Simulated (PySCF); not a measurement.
# C3H6BFO: core binding energies at several levels of theory

Aim: compute the core binding energies of C3H6BFO (`B/C(F)=C/OC`) at several levels, and see how far they spread and what each costs.

The runs use PySCF 2.14.0, with density-fitted response routines of our own; the level of theory stands in each step. All values are computed, except where a source is named. Atoms are numbered from 0 throughout.

## 1. Starting geometry

12 atoms, charge 0, multiplicity 1; geometry from: PBE0-D3(BJ)/def2-SVP.

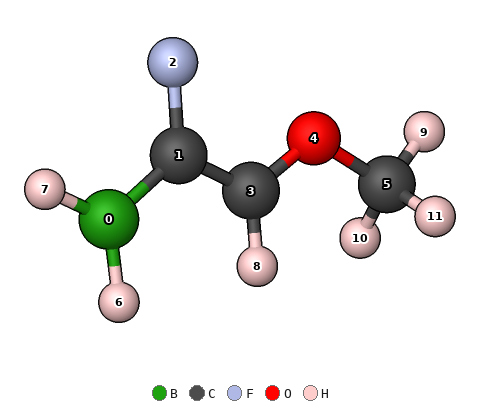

The starting geometry (boron green, carbon dark grey, fluorine light blue, oxygen red, hydrogen pink), atoms numbered.

## 2. Core holes by ΔSCF: SCAN, X2C

What the job is given:

```
{"job": {"kind": "xps"}, "charge": 0, "multiplicity": 1}
B      2.480552     0.159716    -0.511854
C      1.303751    -0.538204     0.134249
F      1.446432    -1.676117     0.833236
C      0.048043    -0.020403     0.028837
O     -1.018401    -0.586584     0.564254
C     -2.248651     0.086460     0.417939
H      2.268383     1.178187    -1.128038
H      3.599797    -0.280635    -0.419234
H     -0.091434     0.909038    -0.535397
H     -3.033834    -0.601085     0.754620
H     -2.435162     0.357344    -0.634616
H     -2.276839     0.996755     1.039660
```

Level: delta-SCF UKS SCAN, pcX-2 on the ionised atom, pcseg-1 elsewhere, spin-free X2C.

On the command line:

```
$ OMP_NUM_THREADS=1 python probes_run.py task.json out
```

This one command runs all jobs of the session in turn.

The program printed:

```text
ground state, core basis on atom 0 (B), 145 functions
  cycle   1  E = -317.73479276  |g| = 5.36e-01
  cycle   2  E = -317.63525420  |g| = 8.91e-01
  cycle   3  E = -317.78982437  |g| = 1.67e-01
  cycle   4  E = -317.79528162  |g| = 7.78e-02
  cycle   5  E = -317.79638164  |g| = 3.57e-02
  cycle   6  E = -317.79672875  |g| = 7.34e-03
  cycle   7  E = -317.79674173  |g| = 3.13e-03
  cycle   8  E = -317.79674262  |g| = 4.91e-04
  E(ground) = -317.80391986 Eh
hole in B 1s of atom 0
  cycle   1  E = -310.20290538  |g| = 1.16e+00
  cycle   2  E = -308.80934981  |g| = 1.84e+00
  cycle   3  E = -310.37096903  |g| = 6.87e-01
  cycle   4  E = -310.54522924  |g| = 4.41e-01
  cycle   5  E = -310.62349664  |g| = 1.58e-01
  cycle   6  E = -310.63448346  |g| = 5.82e-02
  cycle   7  E = -310.63695984  |g| = 3.40e-02
  cycle   8  E = -310.63816090  |g| = 2.27e-02
  cycle   9  E = -310.63894811  |g| = 1.79e-02
  cycle  10  E = -310.63949389  |g| = 8.23e-03
  cycle  11  E = -310.63957638  |g| = 3.55e-03
  cycle  12  E = -310.63958400  |g| = 1.10e-03
  cycle  13  E = -310.63958424  |g| = 7.91e-04
  cycle  14  E = -310.63958493  |g| = 3.08e-04
  E(ion) = -310.64670665 Eh   <S^2> = 1.1492   hole on atom = 1.000   binding energy = 194.758 eV
ground state, core basis on atom 1 (C), 145 functions
  cycle   1  E = -317.81050253  |g| = 6.00e-02
  cycle   2  E = -317.80996014  |g| = 4.78e-02
  cycle   3  E = -317.80976914  |g| = 5.49e-02
  cycle   4  E = -317.81062615  |g| = 1.06e-02
  cycle   5  E = -317.81064846  |g| = 1.53e-03
  cycle   6  E = -317.81064729  |g| = 4.99e-04
  E(ground) = -317.81693850 Eh
hole in C 1s of atom 1
  cycle   1  E = -306.50718719  |g| = 1.51e+00
  cycle   2  E = -304.62693148  |g| = 2.45e+00
  cycle   3  E = -306.90074546  |g| = 6.34e-01
  cycle   4  E = -306.93392215  |g| = 6.05e-01
  cycle   5  E = -307.07604444  |g| = 1.27e-01
  cycle   6  E = -307.08126828  |g| = 5.96e-02
  cycle   7  E = -307.08256342  |g| = 2.08e-02
  cycle   8  E = -307.08271998  |g| = 6.92e-03
  cycle   9  E = -307.08274880  |g| = 2.32e-03
  cycle  10  E = -307.08275422  |g| = 1.38e-03
  cycle  11  E = -307.08275709  |g| = 5.43e-04
  cycle  12  E = -307.08275676  |g| = 3.73e-04
  E(ion) = -307.08908926 Eh   <S^2> = 0.7805   hole on atom = 1.000   binding energy = 291.920 eV
ground state, core basis on atom 2 (F), 145 functions
  cycle   1  E = -317.85051449  |g| = 1.19e-01
  cycle   2  E = -317.84934350  |g| = 8.92e-02
  cycle   3  E = -317.84919459  |g| = 8.62e-02
  cycle   4  E = -317.85067122  |g| = 2.52e-02
  cycle   5  E = -317.85083299  |g| = 1.56e-03
  cycle   6  E = -317.85083383  |g| = 5.52e-04
  cycle   7  E = -317.85083309  |g| = 1.28e-04
  E(ground) = -317.85855348 Eh
hole in F 1s of atom 2
  cycle   1  E = -291.50181118  |g| = 2.58e+00
  cycle   2  E = -291.11092490  |g| = 2.29e+00
  cycle   3  E = -292.22129726  |g| = 5.87e-01
  cycle   4  E = -292.28253431  |g| = 4.83e-01
  cycle   5  E = -292.39014344  |g| = 1.46e-01
  cycle   6  E = -292.39835636  |g| = 5.85e-02
  cycle   7  E = -292.39964247  |g| = 1.19e-02
  cycle   8  E = -292.39971097  |g| = 4.78e-03
  cycle   9  E = -292.39972437  |g| = 1.53e-03
  cycle  10  E = -292.39972546  |g| = 3.37e-04
  E(ion) = -292.41304563 Eh   <S^2> = 0.7569   hole on atom = 1.000   binding energy = 692.408 eV
ground state, core basis on atom 3 (C), 145 functions
  cycle   1  E = -317.80757383  |g| = 8.38e-02
  cycle   2  E = -317.80626459  |g| = 1.09e-01
  cycle   3  E = -317.80806796  |g| = 2.44e-02
  cycle   4  E = -317.80811765  |g| = 1.48e-02
  cycle   5  E = -317.80818031  |g| = 2.62e-03
  cycle   6  E = -317.80818191  |g| = 9.25e-04
  cycle   7  E = -317.80818235  |g| = 9.50e-05
  E(ground) = -317.81485641 Eh
hole in C 1s of atom 3
  cycle   1  E = -306.47600033  |g| = 1.51e+00
  cycle   2  E = -305.12405441  |g| = 2.26e+00
  cycle   3  E = -306.85875200  |g| = 6.65e-01
  cycle   4  E = -306.90479785  |g| = 5.82e-01
  cycle   5  E = -307.04604953  |g| = 1.60e-01
  cycle   6  E = -307.05246080  |g| = 9.56e-02
  cycle   7  E = -307.05635947  |g| = 2.82e-02
  cycle   8  E = -307.05687135  |g| = 9.87e-03
  cycle   9  E = -307.05703476  |g| = 6.47e-03
  cycle  10  E = -307.05718601  |g| = 4.52e-03
  cycle  11  E = -307.05726958  |g| = 2.46e-03
  cycle  12  E = -307.05727640  |g| = 9.19e-04
  cycle  13  E = -307.05727666  |g| = 5.03e-04
  cycle  14  E = -307.05727664  |g| = 7.86e-05
  E(ion) = -307.06275569 Eh   <S^2> = 0.8578   hole on atom = 1.000   binding energy = 292.580 eV
ground state, core basis on atom 4 (O), 145 functions
  cycle   1  E = -317.83484172  |g| = 1.02e-01
  cycle   2  E = -317.83166175  |g| = 1.24e-01
  cycle   3  E = -317.83383674  |g| = 7.73e-02
  cycle   4  E = -317.83531845  |g| = 1.03e-02
  cycle   5  E = -317.83534871  |g| = 1.73e-03
  cycle   6  E = -317.83534925  |g| = 6.67e-04
  cycle   7  E = -317.83535002  |g| = 1.89e-04
  E(ground) = -317.83952931 Eh
hole in O 1s of atom 4
  cycle   1  E = -297.16395421  |g| = 2.23e+00
  cycle   2  E = -294.49852505  |g| = 2.97e+00
  cycle   3  E = -297.25975839  |g| = 9.94e-01
  cycle   4  E = -297.73632110  |g| = 6.81e-01
  cycle   5  E = -297.96789754  |g| = 2.58e-01
  cycle   6  E = -297.99532571  |g| = 1.11e-01
  cycle   7  E = -298.00014923  |g| = 4.03e-02
  cycle   8  E = -298.00067156  |g| = 1.35e-02
  cycle   9  E = -298.00074603  |g| = 3.29e-03
  cycle  10  E = -298.00075464  |g| = 1.27e-03
  cycle  11  E = -298.00075753  |g| = 7.96e-04
  cycle  12  E = -298.00075972  |g| = 5.51e-04
  cycle  13  E = -298.00076127  |g| = 3.03e-04
  E(ion) = -298.00538203 Eh   <S^2> = 0.7635   hole on atom = 1.000   binding energy = 539.715 eV
ground state, core basis on atom 5 (C), 145 functions
  cycle   1  E = -317.80475252  |g| = 8.44e-02
  cycle   2  E = -317.80156890  |g| = 1.38e-01
  cycle   3  E = -317.80513408  |g| = 3.61e-02
  cycle   4  E = -317.80531325  |g| = 2.44e-02
  cycle   5  E = -317.80549803  |g| = 2.00e-03
  cycle   6  E = -317.80549724  |g| = 7.81e-04
  cycle   7  E = -317.80549868  |g| = 1.03e-04
  E(ground) = -317.81115818 Eh
hole in C 1s of atom 5
  cycle   1  E = -306.48204828  |g| = 1.50e+00
  cycle   2  E = -302.92297789  |g| = 2.60e+00
  cycle   3  E = -305.71714434  |g| = 1.46e+00
  cycle   4  E = -306.94208620  |g| = 4.82e-01
  cycle   5  E = -307.01767477  |g| = 2.06e-01
  cycle   6  E = -307.02938237  |g| = 9.65e-02
  cycle   7  E = -307.03373651  |g| = 3.39e-02
  cycle   8  E = -307.03433607  |g| = 6.81e-03
  cycle   9  E = -307.03437333  |g| = 2.38e-03
  cycle  10  E = -307.03438019  |g| = 2.11e-03
  cycle  11  E = -307.03438284  |g| = 9.43e-04
  cycle  12  E = -307.03438266  |g| = 1.95e-04
  E(ion) = -307.03912662 Eh   <S^2> = 0.7730   hole on atom = 1.000   binding energy = 293.122 eV
```

Run time: 41 s. Hardware: 1 thread of Arm Neoverse V1, shared host; peak memory 0.48 GiB.

Binding energies by hole, beside the orbital energy of the ground state; the difference holds orbital relaxation and, for a density functional, its self-interaction error:

| hole | stands for | environment | ΔSCF (eV) | −ε (eV) | ⟨S²⟩ |
| --- | --- | --- | --- | --- | --- |
| B1s on B0 | B0 | boron bonded to C, 2 H | 194.76 (doubtful) | 179.7 | 1.149 |
| C1s on C1 | C1 | β carbon of an enol-ether or enamine type C=C bonded to F | 291.92 | 275.2 | 0.781 |
| F1s on F2 | F2 | vinylic fluorine | 692.41 | 666.6 | 0.757 |
| C1s on C3 | C3 | alkene carbon bearing oxygen | 292.58 (doubtful) | 276.0 | 0.858 |
| O1s on O4 | O4 | ether oxygen | 539.71 | 518.5 | 0.764 |
| C1s on C5 | C5 | methyl carbon bonded to O | 293.12 | 275.8 | 0.773 |

Doubtful: the ion did not converge, its hole moved, or its ⟨S²⟩ is well above 0.75.

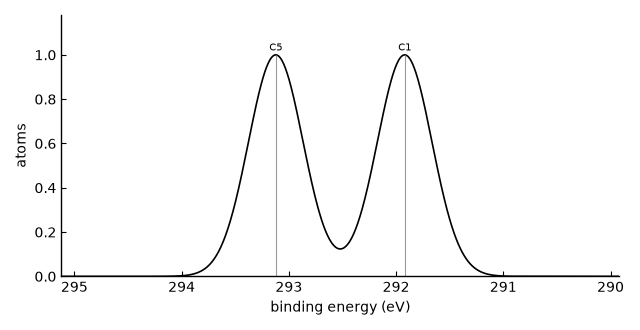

The C1s photoelectron lines, weighted by the number of atoms. Only 2 of the 3 C atoms are covered by sound results. Lines are broadened to a width of 0.60 eV (Gaussian).

## 3. X-ray photoelectron lines: B3LYP, X2C

Settings changed since step 2:

```diff
@@ -1,2 +1,2 @@
-{"job": {"kind": "xps"}, "charge": 0, "multiplicity": 1}
+{"job": {"kind": "xps", "xc": "B3LYP"}, "charge": 0, "multiplicity": 1}
 B      2.480552     0.159716    -0.511854
```

With the program's defaults for keys left out, this is: delta-SCF UKS B3LYP, pcX-2 on the ionised atom, pcseg-1 elsewhere, spin-free X2C.

The program printed:

```text
ground state, core basis on atom 0 (B), 145 functions
  cycle   1  E = -317.87230874  |g| = 5.61e-01
  cycle   2  E = -317.79623076  |g| = 8.70e-01
  cycle   3  E = -317.93414128  |g| = 8.98e-02
  cycle   4  E = -317.93586361  |g| = 2.22e-02
  cycle   5  E = -317.93597309  |g| = 1.18e-02
  cycle   6  E = -317.93600569  |g| = 4.28e-03
  cycle   7  E = -317.93601076  |g| = 1.53e-03
  cycle   8  E = -317.93601168  |g| = 1.47e-04
  E(ground) = -317.93593847 Eh
hole in B 1s of atom 0
  cycle   1  E = -310.32641939  |g| = 1.16e+00
  cycle   2  E = -309.15680831  |g| = 1.75e+00
  cycle   3  E = -310.55903719  |g| = 6.09e-01
  cycle   4  E = -310.71067083  |g| = 3.44e-01
  cycle   5  E = -310.75292494  |g| = 1.25e-01
  cycle   6  E = -310.76017715  |g| = 3.23e-02
  cycle   7  E = -310.76093065  |g| = 1.42e-02
  cycle   8  E = -310.76124921  |g| = 8.49e-03
  cycle   9  E = -310.76150157  |g| = 6.67e-03
  cycle  10  E = -310.76187994  |g| = 5.13e-03
  cycle  11  E = -310.76201872  |g| = 3.55e-03
  cycle  12  E = -310.76203209  |g| = 1.25e-03
  cycle  13  E = -310.76203282  |g| = 3.10e-04
  E(ion) = -310.76200431 Eh   <S^2> = 0.9395   hole on atom = 1.000   binding energy = 195.213 eV
ground state, core basis on atom 1 (C), 145 functions
  cycle   1  E = -317.94740436  |g| = 4.66e-02
  cycle   2  E = -317.94727339  |g| = 3.58e-02
  cycle   3  E = -317.94744358  |g| = 2.11e-02
  cycle   4  E = -317.94752294  |g| = 6.24e-03
  cycle   5  E = -317.94753116  |g| = 9.16e-04
  cycle   6  E = -317.94753276  |g| = 2.25e-04
  E(ground) = -317.94747033 Eh
hole in C 1s of atom 1
  cycle   1  E = -306.64919963  |g| = 1.52e+00
  cycle   2  E = -305.69507606  |g| = 2.07e+00
  cycle   3  E = -307.13153666  |g| = 4.74e-01
  cycle   4  E = -307.16071636  |g| = 3.90e-01
  cycle   5  E = -307.21639674  |g| = 7.06e-02
  cycle   6  E = -307.21804643  |g| = 2.38e-02
  cycle   7  E = -307.21824587  |g| = 5.74e-03
  cycle   8  E = -307.21826257  |g| = 2.57e-03
  cycle   9  E = -307.21826772  |g| = 1.01e-03
  cycle  10  E = -307.21826916  |g| = 4.15e-04
  E(ion) = -307.21821263 Eh   <S^2> = 0.7652   hole on atom = 1.000   binding energy = 291.958 eV
ground state, core basis on atom 2 (F), 145 functions
  cycle   1  E = -317.99327864  |g| = 8.51e-02
  cycle   2  E = -317.99293293  |g| = 6.23e-02
  cycle   3  E = -317.99326970  |g| = 3.95e-02
  cycle   4  E = -317.99349311  |g| = 3.93e-03
  cycle   5  E = -317.99349744  |g| = 9.15e-04
  cycle   6  E = -317.99349766  |g| = 3.70e-04
  E(ground) = -317.99337161 Eh
hole in F 1s of atom 2
  cycle   1  E = -291.65464021  |g| = 2.60e+00
  cycle   2  E = -291.51213411  |g| = 2.19e+00
  cycle   3  E = -292.48616095  |g| = 4.17e-01
  cycle   4  E = -292.50517945  |g| = 3.34e-01
  cycle   5  E = -292.55795386  |g| = 6.41e-02
  cycle   6  E = -292.55935164  |g| = 2.99e-02
  cycle   7  E = -292.55967655  |g| = 5.18e-03
  cycle   8  E = -292.55969104  |g| = 1.26e-03
  cycle   9  E = -292.55969131  |g| = 4.29e-04
  E(ion) = -292.55949573 Eh   <S^2> = 0.7548   hole on atom = 1.000   binding energy = 692.091 eV
ground state, core basis on atom 3 (C), 145 functions
  cycle   1  E = -317.94535591  |g| = 6.04e-02
  cycle   2  E = -317.94463233  |g| = 7.56e-02
  cycle   3  E = -317.94567392  |g| = 1.60e-02
  cycle   4  E = -317.94571182  |g| = 9.34e-03
  cycle   5  E = -317.94573295  |g| = 6.53e-04
  cycle   6  E = -317.94573295  |g| = 2.69e-04
  E(ground) = -317.94575569 Eh
hole in C 1s of atom 3
  cycle   1  E = -306.61641382  |g| = 1.52e+00
  cycle   2  E = -305.64109765  |g| = 2.07e+00
  cycle   3  E = -307.08584959  |g| = 4.95e-01
  cycle   4  E = -307.13062342  |g| = 3.78e-01
  cycle   5  E = -307.18527547  |g| = 1.00e-01
  cycle   6  E = -307.18860665  |g| = 3.83e-02
  cycle   7  E = -307.18919774  |g| = 1.24e-02
  cycle   8  E = -307.18930235  |g| = 4.57e-03
  cycle   9  E = -307.18935611  |g| = 2.66e-03
  cycle  10  E = -307.18940077  |g| = 1.82e-03
  cycle  11  E = -307.18941782  |g| = 8.45e-04
  cycle  12  E = -307.18941903  |g| = 2.20e-04
  E(ion) = -307.18944273 Eh   <S^2> = 0.7943   hole on atom = 1.000   binding energy = 292.694 eV
ground state, core basis on atom 4 (O), 145 functions
  cycle   1  E = -317.97137119  |g| = 7.03e-02
  cycle   2  E = -317.97090703  |g| = 6.02e-02
  cycle   3  E = -317.97125883  |g| = 4.01e-02
  cycle   4  E = -317.97154960  |g| = 7.62e-03
  cycle   5  E = -317.97156496  |g| = 9.10e-04
  cycle   6  E = -317.97156516  |g| = 3.00e-04
  E(ground) = -317.97138588 Eh
hole in O 1s of atom 4
  cycle   1  E = -297.31583890  |g| = 2.24e+00
  cycle   2  E = -296.53660764  |g| = 2.40e+00
  cycle   3  E = -297.97598208  |g| = 5.77e-01
  cycle   4  E = -298.01247048  |g| = 5.05e-01
  cycle   5  E = -298.14564054  |g| = 6.08e-02
  cycle   6  E = -298.14654736  |g| = 3.42e-02
  cycle   7  E = -298.14693410  |g| = 7.05e-03
  cycle   8  E = -298.14695333  |g| = 1.49e-03
  cycle   9  E = -298.14695518  |g| = 4.42e-04
  E(ion) = -298.14676363 Eh   <S^2> = 0.7571   hole on atom = 1.000   binding energy = 539.455 eV
ground state, core basis on atom 5 (C), 145 functions
  cycle   1  E = -317.94264712  |g| = 5.98e-02
  cycle   2  E = -317.94187797  |g| = 7.76e-02
  cycle   3  E = -317.94291027  |g| = 2.00e-02
  cycle   4  E = -317.94297157  |g| = 1.00e-02
  cycle   5  E = -317.94299968  |g| = 1.14e-03
  cycle   6  E = -317.94299827  |g| = 1.88e-04
  E(ground) = -317.94289420 Eh
hole in C 1s of atom 5
  cycle   1  E = -306.62206029  |g| = 1.50e+00
  cycle   2  E = -303.61551683  |g| = 2.48e+00
  cycle   3  E = -306.28053194  |g| = 1.24e+00
  cycle   4  E = -307.09758241  |g| = 4.20e-01
  cycle   5  E = -307.16132704  |g| = 1.37e-01
  cycle   6  E = -307.16790201  |g| = 3.41e-02
  cycle   7  E = -307.16842408  |g| = 1.80e-02
  cycle   8  E = -307.16859102  |g| = 3.58e-03
  cycle   9  E = -307.16859907  |g| = 1.47e-03
  cycle  10  E = -307.16860100  |g| = 8.63e-04
  cycle  11  E = -307.16860097  |g| = 3.30e-04
  E(ion) = -307.16848987 Eh   <S^2> = 0.7612   hole on atom = 1.000   binding energy = 293.186 eV
```

Run time: 47 s. Hardware: 1 thread of Arm Neoverse V1, shared host; peak memory 0.56 GiB.

The holes in one table. −ε is the ground-state orbital energy:

| hole | stands for | environment | ΔSCF (eV) | −ε (eV) | ⟨S²⟩ |
| --- | --- | --- | --- | --- | --- |
| B1s on B0 | B0 | boron bonded to C, 2 H | 195.21 (doubtful) | 183.4 | 0.939 |
| C1s on C1 | C1 | β carbon of an enol-ether or enamine type C=C bonded to F | 291.96 | 278.5 | 0.765 |
| F1s on F2 | F2 | vinylic fluorine | 692.09 | 672.0 | 0.755 |
| C1s on C3 | C3 | alkene carbon bearing oxygen | 292.69 | 279.4 | 0.794 |
| O1s on O4 | O4 | ether oxygen | 539.46 | 522.7 | 0.757 |
| C1s on C5 | C5 | methyl carbon bonded to O | 293.19 | 279.2 | 0.761 |

Doubtful: the ion did not converge, its hole moved, or its ⟨S²⟩ is well above 0.75.

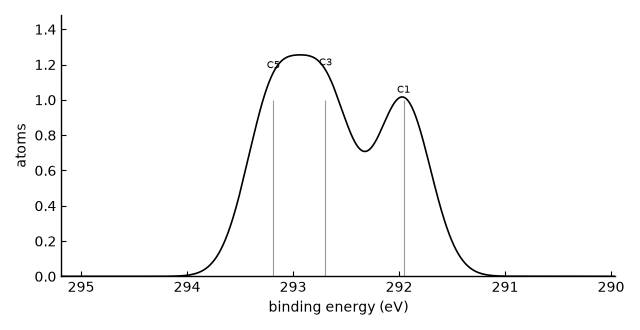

The C1s photoelectron lines, weighted by the number of atoms. Lines are broadened to a width of 0.60 eV (Gaussian).

(Part 1 of 4 ends here.)
